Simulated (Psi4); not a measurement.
**Run report: CF3, energy and gradient calculation**

- system: CF3, multiplicity 2
- method: TPSSh/def2-TZVPP, UKS (Psi4 1.11)

The geometry comes from this level: PBE0-D4/def2-TZVP.

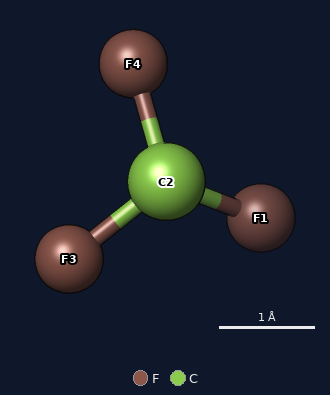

The structure as given in the input (ball-and-stick view, seen at a tilt; atoms are numbered from 1 in the order of the input). Bond lengths as drawn: C–F 1.31 Å.

Input (calc.py)
```python
import psi4

psi4.set_memory(1600000000)
psi4.set_num_threads(1)
psi4.set_output_file('run.log', False)

molecule = psi4.geometry("""
0 2
F     -1.227500     0.024900     0.265400
C     -0.039500    -0.059500    -0.286700
F      0.658900    -1.044900     0.227300
F      0.608100     1.079500    -0.205900
symmetry c1
""")

psi4.set_options({
    'basis': 'def2-TZVPP',
    'reference': 'uks',
    'scf_type': 'df',
    'damping_percentage': 30,
})

e_tot, wfn = psi4.gradient('TPSSH', molecule=molecule, return_wfn=True)
print('gradient / Eh bohr^-1')
print(e_tot.np.round(6))
print(f'energy = {wfn.energy():.10f} Eh')
```

Command:
```bash
python calc.py
```

What the program printed
```
[ 0.00152159  0.00215001  0.01079773]
 [-0.00624653  0.00872969 -0.00486219]
 [-0.00584035 -0.0101769  -0.00085817]]

    h
    h
    h

    -----------------------------------------------------------------------

    Memory:     1.5 GiB
    Threads:    1
                ecpint, einsums, f̶o̶r̶t̶e̶, gauxc, gcp, g̶d̶m̶a̶, geometric, g̶p̶u̶_̶d̶f̶c̶c̶,
                i̶n̶t̶e̶g̶r̶a̶t̶o̶r̶x̶x̶, i̶p̶i̶, libefp, m̶d̶i̶, m̶p̶2̶d̶, m̶r̶c̶c̶, ooo,
                o̶p̶e̶n̶f̶e̶r̶m̶i̶o̶n̶p̶s̶i̶4̶, pcmsolver, p̶s̶i̶4̶f̶o̶c̶k̶c̶i̶, p̶s̶i̶x̶a̶s̶,
                p̶y̶e̶i̶n̶s̶u̶m̶s̶, r̶e̶s̶p̶, s̶i̶m̶i̶n̶t̶, s̶n̶s̶m̶p̶2̶,
                v̶2̶r̶d̶m̶_̶c̶a̶s̶s̶c̶f̶

gradient() will perform analytic gradient computation.

   => Loading Basis Set <=

    Name: DEF2-TZVPP
    Role: ORBITAL
    Keyword: BASIS

         ---------------------------------------------------------
                                   SCF
                              UKS Reference
                        1 Threads,   1525 MiB Core
         ---------------------------------------------------------

  ==> Geometry <==

    Molecular point group: c1
    Full point group: C1

    Geometry (in Angstrom), charge = 0, multiplicity = 2:

       Center              X                  Y                   Z               Mass
    ------------   -----------------  -----------------  -----------------  -----------------
         F           -1.231506610415     0.018864726084     0.236291572879    18.998403162730
         C           -0.043506610415    -0.065535273916    -0.315808427121    12.000000000000
         F            0.654893389585    -1.050935273916     0.198191572879    18.998403162730
         F            0.604093389585     1.073464726084    -0.235008427121    18.998403162730

  Running in c1 symmetry.

  Rotational constants: A =      0.36476  B =      0.36467  C =      0.18864 [cm^-1]
  Rotational constants: A =  10935.35879  B =  10932.44683  C =   5655.21106 [MHz]
  Nuclear repulsion =  124.596026532847389

  Charge       = 0
  Multiplicity = 2
  Electrons    = 33
  Nalpha       = 17
  Nbeta        = 16

  ==> Algorithm <==

  SCF Algorithm Type is DF.
  DIIS enabled.
  MOM disabled.
  Fractional occupation disabled.
  Guess Type is SAD.
  Energy threshold   = 1.00e-08
  Density threshold  = 1.00e-08
  Integral threshold = 1.00e-12

  ==> Primary Basis <==

  Basis Set: DEF2-TZVPP
    Blend: DEF2-TZVPP
    Number of shells: 44
    Number of basis functions: 124
    Number of Cartesian functions: 144
    Spherical Harmonics?: true
    Max angular momentum: 3

  ==> DFT Potential <==

   => LibXC <=

    Version 7.1.2

   => Composite Functional: TPSSH <=

    TPSSh Hyb-GGA Exchange-Correlation Functional

    Deriv               =              1
    GGA                 =           TRUE
    Meta                =           TRUE

    Exchange Hybrid     =           TRUE
    MP2 Hybrid          =          FALSE

   => Exchange Functionals <=

    0.9000   Tao, Perdew, Staroverov & Scuseria

   => Exact (HF) Exchange <=

    0.1000               HF

   => Correlation Functionals <=

    1.0000   Tao, Perdew, Staroverov & Scuseria

   => LibXC Density Thresholds  <==

    XC_HYB_MGGA_XC_TPSSH:  1.00E-15

   => Molecular Quadrature <=

    Radial Scheme          =       TREUTLER
    Pruning Scheme         =           NONE
    Nuclear Scheme         =       TREUTLER

    Blocking Scheme        =         OCTREE
    BS radius alpha        =              1
    Pruning alpha          =              1
    Radial Points          =             75
    Spherical Points       =            302
    Total Points           =          88099
    Total Blocks           =            712
    Max Points             =            255
    Max Functions          =            121
    Weights Tolerance      =       1.00E-15

   => Loading Basis Set <=

    Name: (DEF2-TZVPP AUX)
    Role: JKFIT
    Keyword: DF_BASIS_SCF

  ==> Integral Setup <==

  DFHelper Memory: AOs need 0.038 GiB; user supplied 0.485 GiB.
  SCF_SUBTYPE=INCORE selected. In-core MEM_DF algorithm will be used.
  Using in-core AOs.

  ==> MemDFJK: Density-Fitted J/K Matrices <==

    J tasked:                   Yes
    K tasked:                   Yes
    wK tasked:                   No
    Memory [MiB]:               496
    Algorithm:                 Core
    Schwarz Cutoff:           1E-12
    Mask sparsity (%):       1.4308
    Fitting Condition:        1E-10

   => Auxiliary Basis Set <=

  Basis Set: (DEF2-TZVPP AUX)
    Blend: DEF2-UNIVERSAL-JKFIT
    Number of shells: 100
    Number of basis functions: 306
    Number of Cartesian functions: 368
    Spherical Harmonics?: true
    Max angular momentum: 4

  Cached 100.0% of DFT collocation blocks in 0.632 [GiB].

  Minimum eigenvalue in the overlap matrix is 1.8754441778E-03.
  Reciprocal condition number of the overlap matrix is 3.4143269552E-04.
    Using symmetric orthogonalization.

  ==> Pre-Iterations <==

  SCF Guess: Superposition of Atomic Densities via on-the-fly atomic UHF (no occupation information).

   -------------------------
    Irrep   Nso     Nmo
   -------------------------
     A        124     124
   -------------------------
    Total     124     124
   -------------------------

  ==> Iterations <==

                           Total Energy        Delta E     RMS |[F,P]|

   @DF-UKS iter SAD:  -337.50073105229046   -3.37501e+02   0.00000e+00
   @DF-UKS iter   1:  -337.65826491598835   -1.57534e-01   3.52575e-03 ADIIS/DIIS
   @DF-UKS iter   2:  -337.61713203586442    4.11329e-02   4.73810e-03 ADIIS/DIIS/DAMP=30%
   @DF-UKS iter   3:  -337.12519807263544    4.91934e-01   4.73876e-04 ADIIS/DIIS/DAMP=30%
   @DF-UKS iter   4:  -337.57938429105991   -4.54186e-01   6.87144e-04 ADIIS/DIIS/DAMP=30%
   @DF-UKS iter   5:  -337.65372245860112   -7.43382e-02   3.18502e-04 ADIIS/DIIS/DAMP=30%
   @DF-UKS iter   6:  -337.65765363598143   -3.93118e-03   7.96150e-05 DIIS/DAMP=30%
   @DF-UKS iter   7:  -337.68841710973800   -3.07635e-02   2.52487e-05 DIIS/DAMP=30%
   @DF-UKS iter   8:  -337.70431152849750   -1.58944e-02   2.61938e-05 DIIS/DAMP=30%
   @DF-UKS iter   9:  -337.70569118229787   -1.37965e-03   1.20461e-05 DIIS/DAMP=30%
   @DF-UKS iter  10:  -337.70699242224572   -1.30124e-03   4.90010e-06 DIIS/DAMP=30%
   @DF-UKS iter  11:  -337.70788442428989   -8.92002e-04   2.13831e-06 DIIS/DAMP=30%
   @DF-UKS iter  12:  -337.70836171530544   -4.77291e-04   1.00297e-06 DIIS/DAMP=30%
   @DF-UKS iter  13:  -337.70853617699504   -1.74462e-04   4.15765e-07 DIIS/DAMP=30%
   @DF-UKS iter  14:  -337.70863805298552   -1.01876e-04   2.19267e-07 DIIS/DAMP=30%
   @DF-UKS iter  15:  -337.70874042322373   -1.02370e-04   8.41460e-08 DIIS/DAMP=30%
   @DF-UKS iter  16:  -337.70875414023038   -1.37170e-05   5.56199e-08 DIIS/DAMP=30%
   @DF-UKS iter  17:  -337.70875031209067    3.82814e-06   5.40130e-08 DIIS/DAMP=30%
   @DF-UKS iter  18:  -337.70875632993778   -6.01785e-06   3.06769e-08 DIIS/DAMP=30%
   @DF-UKS iter  19:  -337.70875983745873   -3.50752e-06   9.24479e-09 DIIS/DAMP=30%
   @DF-UKS iter  20:  -337.70875722547748    2.61198e-06   1.17488e-08 DIIS/DAMP=30%
   @DF-UKS iter  21:  -337.70875773216420   -5.06687e-07   2.75960e-09 DIIS/DAMP=30%
   @DF-UKS iter  22:  -337.70875747643402    2.55730e-07   8.96592e-10 DIIS/DAMP=30%
   @DF-UKS iter  23:  -337.70875695276533    5.23669e-07   6.75995e-10 DIIS/DAMP=30%
   @DF-UKS iter  24:  -337.70875690308753    4.96778e-08   2.38728e-10 DIIS/DAMP=30%
   @DF-UKS iter  25:  -337.70875686095462    4.21329e-08   6.99039e-11 DIIS/DAMP=30%
   @DF-UKS iter  26:  -337.70875682242644    3.85282e-08   7.07073e-11 DIIS/DAMP=30%
   @DF-UKS iter  27:  -337.70875682514730   -2.72087e-09   2.01252e-11 DIIS/DAMP=30%
  Energy and wave function converged.

  ==> Post-Iterations <==

   Electrons on quadrature grid:
      Nalpha   =   17.0000024530 ; deviation = 2.453e-06
      Nbeta    =   16.0000023466 ; deviation = 2.347e-06
      Ntotal   =   33.0000047996 ; deviation = 4.800e-06

   @Spin Contamination Metric:   1.884529217E-03
   @S^2 Expected:                7.500000000E-01
   @S^2 Observed:                7.518845292E-01
   @S   Expected:                5.000000000E-01
   @S   Observed:                5.000000000E-01

    Orbital Energies [Eh]
    ---------------------

    Alpha Occupied:

       1A    -24.664010     2A    -24.663978     3A    -24.663952
       4A    -10.367074     5A     -1.322872     6A     -1.238784
       7A     -1.238723     8A     -0.699462     9A     -0.599574
      10A     -0.599546    11A     -0.566628    12A     -0.473579
      13A     -0.473567    14A     -0.442178    15A     -0.442147
      16A     -0.415640    17A     -0.257941

    Alpha Virtual:

      18A      0.098978    19A      0.125930    20A      0.125978
      21A      0.170092    22A      0.214981    23A      0.250230
      24A      0.250300    25A      0.466601    26A      0.466615
      27A      0.472407    28A      0.515158    29A      0.515167
      30A      0.615853    31A      0.665659    32A      0.685787
      33A      0.685826    34A      0.787616    35A      0.805383
      36A      0.805439    37A      0.890474    38A      0.890478
      39A      0.907226    40A      0.998907    41A      0.998929
      42A      1.248393    43A      1.534656    44A      1.629575
      45A      1.629618    46A      1.838479    47A      1.850957
      48A      1.862445    49A      1.862510    50A      2.059484
      51A      2.098697    52A      2.098728    53A      2.221798
      54A      2.221881    55A      2.307473    56A      2.307615
      57A      2.425601    58A      2.479843    59A      2.548415
      60A      2.548459    61A      2.858705    62A      2.896640
      63A      2.896682    64A      2.991023    65A      3.033703
      66A      3.033710    67A      3.075741    68A      3.078940
      69A      3.079000    70A      3.227153    71A      3.227258
      72A      3.524255    73A      3.627968    74A      3.650680
      75A      3.650781    76A      3.697112    77A      3.697307
      78A      3.851248    79A      3.851397    80A      3.866511
      81A      3.906728    82A      4.727831    83A      5.071054
      84A      5.071232    85A      6.802882    86A      6.835291
      87A      6.835303    88A      6.848395    89A      6.849417
      90A      6.849470    91A      6.851114    92A      6.851140
      93A      6.860176    94A      6.941027    95A      7.003650
      96A      7.003688    97A      7.054734    98A      7.054879
      99A      7.134221   100A      7.298296   101A      7.298400
     102A      7.417611   103A      7.587426   104A      7.587570
     105A      7.661309   106A      8.229222   107A      8.229386
     108A      8.265448   109A      8.367507   110A      8.368209
     111A      8.368298   112A      8.722696   113A      8.722793
     114A      8.739281   115A      8.764272   116A      8.897731
     117A      8.919500   118A      8.919618   119A      8.964259
     120A      8.964352   121A     22.652789   122A     56.986333
     123A     56.986507   124A     57.044112

    Beta Occupied:

       1A    -24.660251     2A    -24.660219     3A    -24.660194
       4A    -10.350463     5A     -1.314336     6A     -1.231541
       7A     -1.231480     8A     -0.683544     9A     -0.591351
      10A     -0.591323    11A     -0.528300    12A     -0.465549
      13A     -0.465538    14A     -0.433977    15A     -0.433943
      16A     -0.413189

    Beta Virtual:

      17A     -0.105292    18A      0.109752    19A      0.144279
      20A      0.144315    21A      0.201107    22A      0.228064
      23A      0.272004    24A      0.272085    25A      0.471007
      26A      0.471024    27A      0.475335    28A      0.518303
      29A      0.518315    30A      0.626352    31A      0.666164
      32A      0.692103    33A      0.692145    34A      0.813271
      35A      0.820215    36A      0.820265    37A      0.900459
      38A      0.900462    39A      0.912712    40A      1.013780
      41A      1.013800    42A      1.325793    43A      1.545462
      44A      1.641181    45A      1.641226    46A      1.855799
      47A      1.861068    48A      1.866740    49A      1.866806
      50A      2.060951    51A      2.117253    52A      2.117283
      53A      2.230069    54A      2.230155    55A      2.328954
      56A      2.329101    57A      2.447755    58A      2.484994
      59A      2.554075    60A      2.554116    61A      2.898577
      62A      2.921570    63A      2.921609    64A      3.014495
      65A      3.060624    66A      3.060640    67A      3.079480
      68A      3.106276    69A      3.106348    70A      3.255256
      71A      3.255354    72A      3.557875    73A      3.638838
      74A      3.656211    75A      3.656318    76A      3.711188
      77A      3.711384    78A      3.866485    79A      3.866626
      80A      3.880826    81A      3.919550    82A      4.740689
      83A      5.085734    84A      5.085921    85A      6.808055
      86A      6.841365    87A      6.841377    88A      6.854914
      89A      6.855894    90A      6.855944    91A      6.858363
      92A      6.858371    93A      6.866764    94A      6.947966
      95A      7.013489    96A      7.013522    97A      7.061660
      98A      7.061795    99A      7.143952   100A      7.309500
     101A      7.309606   102A      7.429843   103A      7.596522
     104A      7.596664   105A      7.673164   106A      8.238954
     107A      8.239113   108A      8.273014   109A      8.377725
     110A      8.379221   111A      8.379309   112A      8.734539
     113A      8.734634   114A      8.748587   115A      8.776816
     116A      8.906418   117A      8.928533   118A      8.928656
     119A      8.971450   120A      8.971536   121A     22.674752
     122A     56.990596   123A     56.990770   124A     57.048402

    Final Occupation by Irrep:
              A
    DOCC [    16 ]
    SOCC [     1 ]
    NA   [    17 ]
    NB   [    16 ]

  @DF-UKS Final Energy:  -337.70875682514730

   => Energetics <=

    Nuclear Repulsion Energy =            124.5960265328473895
    One-Electron Energy =                -716.0202751714604119
    Two-Electron Energy =                 286.9968389446535753
    DFT Exchange-Correlation Energy =     -33.2813471311878644
    Empirical Dispersion Energy =           0.0000000000000000
    VV10 Nonlocal Energy =                  0.0000000000000000
    Total Energy =                       -337.7087568251473044

  UHF NO Occupations:
  HONO-2 :   15  A 1.9999127
  HONO-1 :   16  A 1.9993914
  HONO-0 :   17  A 1.0000000
  LUNO+0 :   18  A 0.0006086
  LUNO+1 :   19  A 0.0000873
  LUNO+2 :   20  A 0.0000873
  LUNO+3 :   21  A 0.0000566

Computation Completed

Properties will be evaluated at   0.000000,   0.000000,   0.000000 [a0]

Properties computed using the SCF density matrix

 Multipole Moments:

 ------------------------------------------------------------------------------------
     Multipole            Electronic (a.u.)      Nuclear  (a.u.)        Total (a.u.)
 ------------------------------------------------------------------------------------

 L = 1.  Multiply by 2.5417464519 to convert [e a0] to [Debye]
 Dipole X            :          0.0150029           -0.0259235           -0.0109206
 Dipole Y            :          0.0222799           -0.0390494           -0.0167694
 Dipole Z            :          0.1087005           -0.1881753           -0.0794748
 Magnitude           :                                                    0.0819556

 ------------------------------------------------------------------------------------

	total time  =         26 seconds =       0.43 minutes

         ------------------------------------------------------------
                                   SCF GRAD
         ------------------------------------------------------------

  ==> Geometry <==

    Molecular point group: c1
    Full point group: C1

    Geometry (in Angstrom), charge = 0, multiplicity = 2:

       Center              X                  Y                   Z               Mass
    ------------   -----------------  -----------------  -----------------  -----------------
         F           -1.231506610415     0.018864726084     0.236291572879    18.998403162730
         C           -0.043506610415    -0.065535273916    -0.315808427121    12.000000000000
         F            0.654893389585    -1.050935273916     0.198191572879    18.998403162730
         F            0.604093389585     1.073464726084    -0.235008427121    18.998403162730

  Nuclear repulsion =  124.596026532847389

  ==> Basis Set <==

  Basis Set: DEF2-TZVPP
    Blend: DEF2-TZVPP
    Number of shells: 44
    Number of basis functions: 124
    Number of Cartesian functions: 144
    Spherical Harmonics?: true
    Max angular momentum: 3

  ==> DFJKGrad: Density-Fitted SCF Gradients <==

    Gradient:                    1
    J tasked:                  Yes
    K tasked:                  Yes
    wK tasked:                  No
    Integrals threads:           1
    Memory [MiB]:             1144
    Schwarz Cutoff:          1E-12
    Fitting Condition:       1E-10

   => Auxiliary Basis Set <=

  Basis Set: (DEF2-TZVPP AUX)
    Blend: DEF2-UNIVERSAL-JKFIT
    Number of shells: 100
    Number of basis functions: 306
    Number of Cartesian functions: 368
    Spherical Harmonics?: true
    Max angular momentum: 4

  ==> DFT Potential <==

   => LibXC <=

    Version 7.1.2

   => Composite Functional: TPSSH <=

    TPSSh Hyb-GGA Exchange-Correlation Functional

    Deriv               =              1
    GGA                 =           TRUE
    Meta                =           TRUE

    Exchange Hybrid     =           TRUE
    MP2 Hybrid          =          FALSE

   => Exchange Functionals <=

    0.9000   Tao, Perdew, Staroverov & Scuseria

   => Exact (HF) Exchange <=

    0.1000               HF

   => Correlation Functionals <=

    1.0000   Tao, Perdew, Staroverov & Scuseria

   => LibXC Density Thresholds  <==

    XC_HYB_MGGA_XC_TPSSH:  1.00E-15

   => Molecular Quadrature <=

    Radial Scheme          =       TREUTLER
    Pruning Scheme         =           NONE
    Nuclear Scheme         =       TREUTLER

    Blocking Scheme        =         OCTREE
    BS radius alpha        =              1
    Pruning alpha          =              1
    Radial Points          =             75
    Spherical Points       =            302
    Total Points           =          88099
    Total Blocks           =            712
    Max Points             =            255
    Max Functions          =            121
    Weights Tolerance      =       1.00E-15

  -Total Gradient:
     Atom            X                  Y                   Z
    ------   -----------------  -----------------  -----------------
       1        0.010363275536    -0.000743468982    -0.005154563366
       2        0.001521586102     0.002150011513     0.010797733498
       3       -0.006246532292     0.008729694438    -0.004862191147
       4       -0.005840345873    -0.010176899994    -0.000858173553

	total time  =          1 seconds =       0.02 minutes
```

Key numbers

| quantity | value |
| --- | --- |
| outcome | converged |
| total energy | −337.708757 hartree |
| basis functions | 124 |
| largest force | 0.606 eV/Å |
| ⟨S²⟩ | 0.752 |
| dipole moment | 0.21 D |
| hardware | 1 thread of Intel Xeon (Granite Rapids), 16 GiB of memory available, shared host |
| wall time | 29 s |
| peak memory | 0.88 GiB |
